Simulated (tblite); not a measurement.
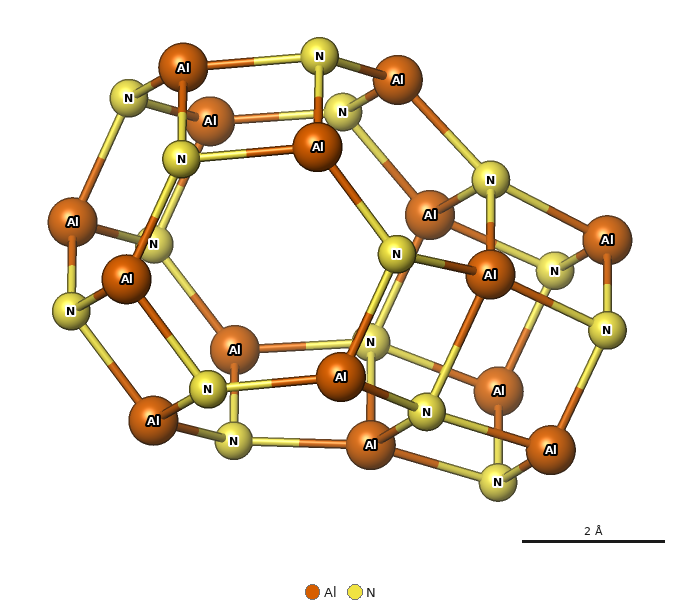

*The starting structure (ball-and-stick view, seen at a tilt). Sticks mark near contacts.*

Bond lengths as drawn: Al–N 1.87 to 2.16 Å.

## Geometry relaxation, with input and output: Al$_{15}$N$_{15}$ (part 1 of 3)

Al$_{15}$N$_{15}$, computed with GFN2-xTB geometry optimisation, gas phase (tblite 0.8.0).

### Input file
```
{"job": {"kind": "relax", "xc": "GFN2-xTB", "basis": "xTB"}, "charge": 0, "multiplicity": 1}
Al    -1.292400     2.740900    -1.413800
Al    -1.030400     1.034500    -3.501900
Al     0.534900     2.151400     1.365600
Al    -3.495400     0.291300    -1.434900
Al    -1.615300    -2.119100    -2.688100
Al    -0.150700    -1.269300     2.266800
Al     2.555100    -0.500800     0.008200
Al     1.720800     1.528600    -1.706400
Al     0.763600     0.812200     3.828400
Al     3.189900     1.583500     1.790300
Al     1.010100    -1.471100    -2.833100
Al     2.635700    -1.541900     2.563500
Al    -2.127400     1.301200     1.416000
Al     0.170300    -2.858100    -0.002200
Al    -2.876000    -1.679100     0.322800
N     -1.295100    -2.310400     1.128000
N      1.764600     2.128400     2.911300
N      1.208900    -1.025100     3.686600
N     -3.321700     0.186600     0.493800
N      2.163300    -0.335800    -1.865600
N     -2.505500     1.580200    -2.369800
N      0.172900     2.201900    -2.536400
N     -0.001900    -2.791100    -1.861000
N     -3.053600    -1.590900    -1.600900
N     -0.617700     0.667800     2.427900
N      3.651700    -0.241800     1.635600
N      1.489000    -1.870900     0.995700
N     -0.596400    -0.789800    -3.658700
N     -1.103700     2.617100     0.450400
N      2.041400     1.587200     0.191800
```

The first line tells a small driver script what to run in tblite; the rest is the geometry in Å.

Command:
```bash
OMP_NUM_THREADS=2 python <driver script> task.json out
```

### What the program printed
```
step      E/eV     max force
  0   -1649.70092    3.228
  1   -1651.07699    2.770
  2   -1654.75798    0.961
  3   -1655.25313    0.860
  4   -1655.41342    0.788
  5   -1655.63924    0.703
  6   -1655.68780    0.522
  7   -1655.75227    0.321
  8   -1655.76774    0.349
  9   -1655.80342    0.323
 10   -1655.81500    0.224
 11   -1655.83038    0.227
 12   -1655.84161    0.221
 13   -1655.85398    0.191
 14   -1655.86085    0.139
 15   -1655.86513    0.120
 16   -1655.86890    0.103
 17   -1655.87325    0.133
 18   -1655.87715    0.117
 19   -1655.88054    0.108
 20   -1655.88410    0.114
 21   -1655.88888    0.151
 22   -1655.89449    0.144
 23   -1655.89890    0.116
 24   -1655.90132    0.079
 25   -1655.90297    0.074
 26   -1655.90466    0.066
 27   -1655.90621    0.061
 28   -1655.90727    0.049
 29   -1655.90784    0.035
 30   -1655.90818    0.031
 31   -1655.90841    0.026
 32   -1655.90855    0.020
 33   -1655.90864    0.015
```

### Trajectory as extended XYZ (Å, eV, eV/Å), 24 frames, from step=0 to step=33
```
30
Properties=species:S:1:pos:R:3:forces:R:3 step=0 energy=-1649.70092
Al   -1.2924    2.7409   -1.4138    0.6560  -2.5320   0.5830
Al   -1.0304    1.0345   -3.5019    0.4170  -0.9680   2.5390
Al    0.5349    2.1514    1.3656   -0.0580  -1.5430  -0.2340
Al   -3.4954    0.2913   -1.4349    2.5930  -0.4070   0.7450
Al   -1.6153   -2.1191   -2.6881    0.9510   1.8270   1.7570
Al   -0.1507   -1.2693    2.2668    0.8000   0.9350  -1.0040
Al    2.5551   -0.5008    0.0082   -1.3000   0.5690   0.7350
Al    1.7208    1.5286   -1.7064   -1.7400  -1.3160   0.9730
Al    0.7636    0.8122    3.8284    0.6470  -0.8940  -3.0330
Al    3.1899    1.5835    1.7903   -2.5520  -1.8940  -0.2850
Al    1.0101   -1.4711   -2.8331   -1.4310   1.2430   1.9490
Al    2.6357   -1.5419    2.5635   -1.8280   2.2790  -1.3610
Al   -2.1274    1.3012    1.4160    1.4820  -1.0320  -1.5900
Al    0.1703   -2.8581   -0.0022   -0.5040   2.3200  -0.2260
Al   -2.8760   -1.6791    0.3228    2.0490   1.4920  -0.9380
N    -1.2951   -2.3104    1.1280   -0.2430   0.0110  -0.0240
N     1.7646    2.1284    2.9113    0.1110   0.0170   0.2980
N     1.2089   -1.0251    3.6866    0.1870  -0.0280   0.2090
N    -3.3217    0.1866    0.4938    0.0070   0.3460   0.3580
N     2.1633   -0.3358   -1.8656   -0.0280  -0.2340  -0.1850
N    -2.5055    1.5802   -2.3698   -0.4970  -0.1170  -0.0650
N     0.1729    2.2019   -2.5364    0.5910   0.0480   0.0140
N    -0.0019   -2.7911   -1.8610    0.0920  -0.3610   0.3050
N    -3.0536   -1.5909   -1.6009    0.0250  -0.2800  -0.4010
N    -0.6177    0.6678    2.4279   -0.5720  -0.1140   0.0880
N     3.6517   -0.2418    1.6356    0.2410   0.1110   0.1680
N     1.4890   -1.8709    0.9957    0.0500  -0.4460  -0.4350
N    -0.5964   -0.7898   -3.6587   -0.1510   0.3760  -0.3770
N    -1.1037    2.6171    0.4504    0.0700   0.1330  -0.1250
N     2.0414    1.5872    0.1918   -0.0650   0.4570  -0.4380
30
Properties=species:S:1:pos:R:3:forces:R:3 step=1 energy=-1651.07699
Al   -1.2831    2.7047   -1.4055    0.5870  -2.2290   0.5570
Al   -1.0245    1.0207   -3.4656    0.3760  -0.8630   2.2250
Al    0.5341    2.1294    1.3622   -0.1290  -1.2980  -0.2540
Al   -3.4584    0.2855   -1.4242    2.2840  -0.3380   0.6390
Al   -1.6017   -2.0930   -2.6630    0.8290   1.6070   1.5490
Al   -0.1393   -1.2560    2.2524    0.6040   0.7370  -0.9390
Al    2.5366   -0.4926    0.0187   -1.1480   0.5010   0.4930
Al    1.6960    1.5098   -1.6925   -1.5260  -1.2030   0.8040
Al    0.7728    0.7995    3.7851    0.6050  -0.7710  -2.5910
Al    3.1534    1.5564    1.7862   -2.1950  -1.6330  -0.1980
Al    0.9897   -1.4533   -2.8052   -1.2340   1.1160   1.7340
Al    2.6095   -1.5094    2.5440   -1.5500   1.9920  -1.1380
Al   -2.1062    1.2865    1.3933    1.2720  -0.8780  -1.4470
Al    0.1631   -2.8249   -0.0054   -0.5140   2.0190  -0.2390
Al   -2.8468   -1.6578    0.3094    1.8400   1.2920  -0.8010
N    -1.2986   -2.3103    1.1277   -0.0880   0.1340   0.0110
N     1.7662    2.1286    2.9156    0.0460   0.0390   0.2000
N     1.2116   -1.0255    3.6895    0.1040  -0.0550   0.1460
N    -3.3216    0.1915    0.4989    0.0820   0.2880   0.2780
N     2.1629   -0.3392   -1.8683   -0.0590  -0.1730   0.0190
N    -2.5126    1.5785   -2.3707   -0.3470  -0.1100  -0.0260
N     0.1813    2.2026   -2.5362    0.4650  -0.0120   0.0600
N    -0.0006   -2.7963   -1.8567    0.0650  -0.2360   0.3000
N    -3.0532   -1.5949   -1.6066    0.0520  -0.1850  -0.2850
N    -0.6259    0.6662    2.4292   -0.4540  -0.1830  -0.0590
N     3.6552   -0.2402    1.6380    0.1950   0.0700   0.0770
N     1.4897   -1.8773    0.9895   -0.0030  -0.2490  -0.4460
N    -0.5986   -0.7845   -3.6641   -0.1150   0.2910  -0.2440
N    -1.1027    2.6190    0.4486    0.1640   0.0080  -0.0680
N     2.0405    1.5937    0.1855   -0.2060   0.3240  -0.3570
30
Properties=species:S:1:pos:R:3:forces:R:3 step=2 energy=-1654.75798
Al   -1.2407    2.5439   -1.3654    0.2540  -0.7540   0.5400
Al   -0.9974    0.9584   -3.3051    0.1960  -0.4760   0.6870
Al    0.5249    2.0356    1.3440   -0.4400  -0.1190  -0.4470
Al   -3.2936    0.2610   -1.3781    0.8620   0.1340   0.0290
Al   -1.5419   -1.9770   -2.5512    0.1240   0.5720   0.6180
Al   -0.0955   -1.2026    2.1848   -0.3650  -0.1310  -0.5930
Al    2.4537   -0.4565    0.0546   -0.4410   0.0960  -0.5980
Al    1.5858    1.4231   -1.6344   -0.6440  -0.6340   0.0790
Al    0.8164    0.7438    3.5980    0.4530  -0.1860  -0.3540
Al    2.9950    1.4386    1.7719   -0.4160  -0.3460   0.2930
Al    0.9006   -1.3729   -2.6801   -0.2360   0.5390   0.7380
Al    2.4976   -1.3656    2.4618   -0.1180   0.6080   0.0190
Al   -2.0143    1.2231    1.2889    0.3050  -0.2920  -0.8070
Al    0.1262   -2.6792   -0.0226   -0.4880   0.6950  -0.4040
Al   -2.7141   -1.5646    0.2515    0.9020   0.2910  -0.0880
N    -1.3052   -2.3008    1.1284    0.4420   0.5050   0.2090
N     1.7696    2.1314    2.9301   -0.2270   0.3070  -0.1600
N     1.2192   -1.0294    3.7002   -0.3140  -0.2840  -0.0040
N    -3.3159    0.2123    0.5190    0.2940   0.0130  -0.0420
N     2.1587   -0.3517   -1.8673   -0.0760   0.0530   0.7240
N    -2.5377    1.5705   -2.3726    0.2480   0.0130   0.0890
N     0.2150    2.2018   -2.5320   -0.0850  -0.1810   0.1780
N     0.0042   -2.8135   -1.8351   -0.0330   0.2360   0.2200
N    -3.0496   -1.6084   -1.6273    0.0370   0.1540   0.2340
N    -0.6588    0.6531    2.4252   -0.0750  -0.4350  -0.6030
N     3.6693   -0.2351    1.6437    0.1540  -0.1460  -0.3790
N     1.4895   -1.8955    0.9575   -0.1930   0.4430  -0.5090
N    -0.6069   -0.7634   -3.6818    0.0940  -0.1720   0.2160
N    -1.0911    2.6198    0.4436    0.5080  -0.3600   0.1710
N     2.0259    1.6172    0.1597   -0.7220  -0.1420  -0.0580
30
Properties=species:S:1:pos:R:3:forces:R:3 step=3 energy=-1655.25313
Al   -1.2200    2.4694   -1.3398    0.1000   0.0000   0.5490
Al   -0.9835    0.9259   -3.2320    0.1250  -0.3510  -0.0940
Al    0.5129    1.9985    1.3284   -0.4340   0.3670  -0.4740
Al   -3.2155    0.2547   -1.3605    0.1640   0.3800  -0.2570
Al   -1.5173   -1.9228   -2.4976   -0.3130   0.0560   0.2080
Al   -0.0865   -1.1853    2.1480   -0.6870  -0.3900  -0.3140
Al    2.4143   -0.4412    0.0561   -0.0850  -0.1500  -0.8430
Al    1.5323    1.3784   -1.6113   -0.3010  -0.2450  -0.1640
Al    0.8415    0.7195    3.5218    0.2690   0.0570   0.5920
Al    2.9281    1.3881    1.7724    0.3910   0.2000   0.3970
Al    0.8629   -1.3324   -2.6192    0.3190   0.2640   0.2790
Al    2.4538   -1.3003    2.4318    0.4690  -0.0680   0.4460
Al   -1.9743    1.1937    1.2343   -0.0820  -0.1100  -0.4250
Al    0.1029   -2.6115   -0.0369   -0.3120   0.1530  -0.3940
Al   -2.6471   -1.5243    0.2283    0.4300  -0.1830   0.2850
N    -1.2990   -2.2875    1.1328    0.4780   0.4720   0.3030
N     1.7664    2.1386    2.9324   -0.3510   0.4430  -0.2440
N     1.2158   -1.0365    3.7041   -0.4640  -0.3890  -0.0480
N    -3.3080    0.2203    0.5257    0.2700  -0.1460  -0.2150
N     2.1557   -0.3554   -1.8527    0.0010   0.0440   0.7530
N    -2.5422    1.5679   -2.3716    0.4610   0.1340   0.0800
N     0.2258    2.1980   -2.5270   -0.3130  -0.2060   0.1650
N     0.0053   -2.8153   -1.8228   -0.0830   0.3810   0.0440
N    -3.0475   -1.6105   -1.6304   -0.0200   0.2480   0.4280
N    -0.6725    0.6398    2.4119    0.1160  -0.4760  -0.6830
N     3.6776   -0.2361    1.6383    0.1530  -0.1640  -0.5640
N     1.4857   -1.8937    0.9356   -0.2240   0.6430  -0.4570
N    -0.6081   -0.7590   -3.6842    0.1940  -0.3720   0.3220
N    -1.0768    2.6131    0.4451    0.5260  -0.3110   0.2210
N     2.0063    1.6232    0.1490   -0.7980  -0.2840   0.1020
30
Properties=species:S:1:pos:R:3:forces:R:3 step=4 energy=-1655.41342
Al   -1.2149    2.4566   -1.3268    0.0920   0.0650   0.3620
Al   -0.9791    0.9147   -3.2209    0.0960  -0.2250  -0.1400
Al    0.5041    1.9977    1.3183   -0.1850   0.2850  -0.2610
Al   -3.1994    0.2596   -1.3615    0.0350   0.2610  -0.1580
Al   -1.5180   -1.9125   -2.4851   -0.2640  -0.0260   0.1170
Al   -0.0956   -1.1883    2.1368   -0.4240  -0.2220  -0.0900
Al    2.4061   -0.4410    0.0434    0.0210  -0.1650  -0.4470
Al    1.5182    1.3670   -1.6097   -0.2340  -0.0850  -0.1150
Al    0.8500    0.7162    3.5178    0.1270   0.0400   0.4700
Al    2.9226    1.3825    1.7786    0.3410   0.1760   0.2520
Al    0.8614   -1.3213   -2.6043    0.2830   0.1380   0.1870
Al    2.4535   -1.2901    2.4335    0.3580  -0.1150   0.3030
Al   -1.9686    1.1869    1.2183   -0.0680  -0.1000  -0.2520
Al    0.0942   -2.5973   -0.0455   -0.1540   0.1000  -0.2450
Al   -2.6289   -1.5202    0.2288    0.2420  -0.1200   0.2410
N    -1.2907   -2.2780    1.1383    0.3320   0.2830   0.2620
N     1.7604    2.1467    2.9291   -0.3660   0.3810  -0.2320
N     1.2081   -1.0438    3.7041   -0.4260  -0.3550  -0.0960
N    -3.3026    0.2194    0.5235    0.1910  -0.1880  -0.2730
N     2.1553   -0.3554   -1.8388    0.0590  -0.0010   0.4980
N    -2.5359    1.5696   -2.3702    0.4680   0.1930   0.0340
N     0.2229    2.1942   -2.5236   -0.3280  -0.1920   0.1250
N     0.0042   -2.8097   -1.8200   -0.1020   0.3550  -0.0900
N    -3.0476   -1.6070   -1.6243   -0.0480   0.2410   0.4310
N    -0.6732    0.6301    2.3991    0.2140  -0.4240  -0.6100
N     3.6815   -0.2388    1.6286    0.0960  -0.0990  -0.5450
N     1.4816   -1.8835    0.9247   -0.2140   0.6480  -0.3630
N    -0.6052   -0.7641   -3.6797    0.2030  -0.3790   0.2910
N    -1.0662    2.6073    0.4488    0.3640  -0.1580   0.1940
N     1.9907    1.6199    0.1487   -0.7080  -0.3120   0.1510
30
Properties=species:S:1:pos:R:3:forces:R:3 step=5 energy=-1655.63924
Al   -1.2038    2.4392   -1.2968    0.0810   0.0800  -0.1040
Al   -0.9694    0.8914   -3.2083    0.0330  -0.0200  -0.1140
Al    0.4873    2.0049    1.2965    0.4460  -0.0610   0.3770
Al   -3.1744    0.2743   -1.3669   -0.1010   0.0120   0.0370
Al   -1.5270   -1.8981   -2.4625   -0.0820  -0.0920  -0.0180
Al   -0.1205   -1.1982    2.1190    0.4160   0.2620   0.4510
Al    2.3953   -0.4462    0.0136    0.2420  -0.0620   0.6570
Al    1.4892    1.3480   -1.6105   -0.0730   0.1450   0.0980
Al    0.8659    0.7120    3.5254   -0.1220  -0.0320  -0.0510
Al    2.9245    1.3791    1.7950   -0.0160   0.0160  -0.0890
Al    0.8677   -1.3008   -2.5758    0.0510  -0.1250   0.0240
Al    2.4635   -1.2782    2.4444   -0.0470  -0.0460  -0.1120
Al   -1.9616    1.1728    1.1867    0.0840  -0.0790   0.0900
Al    0.0771   -2.5723   -0.0654    0.1580   0.0800   0.1210
Al   -2.5944   -1.5167    0.2368   -0.1020   0.0770   0.0760
N    -1.2684   -2.2560    1.1550   -0.1850  -0.3270  -0.0030
N     1.7387    2.1715    2.9163   -0.3050   0.0930  -0.1590
N     1.1822   -1.0667    3.7004   -0.2070  -0.1870  -0.2050
N    -3.2886    0.2113    0.5104   -0.0270  -0.1550  -0.2550
N     2.1573   -0.3559   -1.8033    0.1740  -0.0320  -0.3510
N    -2.5104    1.5793   -2.3675    0.2900   0.1960  -0.0180
N     0.2072    2.1821   -2.5147   -0.2070  -0.0950  -0.0120
N    -0.0011   -2.7896   -1.8203   -0.1100   0.1510  -0.2750
N    -3.0496   -1.5937   -1.6004   -0.0570   0.1260   0.2790
N    -0.6660    0.6015    2.3596    0.3400  -0.1780  -0.3740
N     3.6902   -0.2456    1.5956   -0.0640   0.0530  -0.3520
N     1.4682   -1.8460    0.8967   -0.1910   0.5010  -0.0770
N    -0.5940   -0.7846   -3.6634    0.1500  -0.2100   0.1440
N    -1.0396    2.5947    0.4607   -0.2180   0.2600   0.0590
N     1.9436    1.6040    0.1538   -0.3490  -0.3470   0.1530
30
Properties=species:S:1:pos:R:3:forces:R:3 step=6 energy=-1655.68780
Al   -1.2019    2.4409   -1.2945    0.0750   0.0570  -0.0960
Al   -0.9681    0.8887   -3.2113    0.0250  -0.0460  -0.0790
Al    0.4911    2.0070    1.2988    0.2840  -0.0580   0.3610
Al   -3.1753    0.2773   -1.3683   -0.0500   0.0300   0.0040
Al   -1.5308   -1.8995   -2.4616   -0.0730  -0.0520   0.0000
Al   -0.1194   -1.1973    2.1239    0.3770   0.1350   0.3300
Al    2.3987   -0.4484    0.0174    0.2140   0.0430   0.4750
Al    1.4862    1.3487   -1.6105   -0.0470   0.0550   0.1120
Al    0.8659    0.7121    3.5297   -0.1160  -0.0410  -0.1260
Al    2.9277    1.3812    1.7967   -0.0920  -0.0070  -0.1060
Al    0.8711   -1.3011   -2.5737    0.0120  -0.1220   0.0210
Al    2.4667   -1.2799    2.4463   -0.0920  -0.0050  -0.1480
Al   -1.9613    1.1710    1.1853    0.0950  -0.0640   0.0440
Al    0.0773   -2.5704   -0.0665    0.1040   0.0930   0.0860
Al   -2.5932   -1.5171    0.2403   -0.0890   0.0800   0.0560
N    -1.2676   -2.2576    1.1573   -0.1460  -0.3270   0.0130
N     1.7312    2.1763    2.9119   -0.2310   0.0200  -0.1110
N     1.1753   -1.0726    3.6967   -0.1220  -0.1250  -0.1770
N    -3.2870    0.2076    0.5047   -0.0260  -0.0550  -0.1440
N     2.1600   -0.3560   -1.8030    0.1930   0.0190  -0.2990
N    -2.5022    1.5835   -2.3672    0.1700   0.1140   0.0030
N     0.2014    2.1790   -2.5136   -0.0950  -0.0590  -0.0350
N    -0.0035   -2.7843   -1.8243   -0.0840   0.0590  -0.1440
N    -3.0507   -1.5898   -1.5927   -0.0260   0.0690   0.1710
N    -0.6596    0.5952    2.3485    0.3200  -0.0860  -0.2840
N     3.6903   -0.2461    1.5858   -0.0700   0.0610  -0.2420
N     1.4635   -1.8332    0.8921   -0.1690   0.4010   0.0180
N    -0.5901   -0.7909   -3.6587    0.0980  -0.1080   0.0880
N    -1.0390    2.5964    0.4633   -0.2150   0.2480   0.0790
N     1.9321    1.5964    0.1571   -0.2230  -0.3290   0.1330
```

Cost: the GFN2-xTB geometry optimisation behind this (30 atoms in its input) took 2.7 s of wall time on 2 threads of Arm Neoverse V2, with a peak memory of 0.16 GiB. The host was shared with other jobs, which can slow a run.
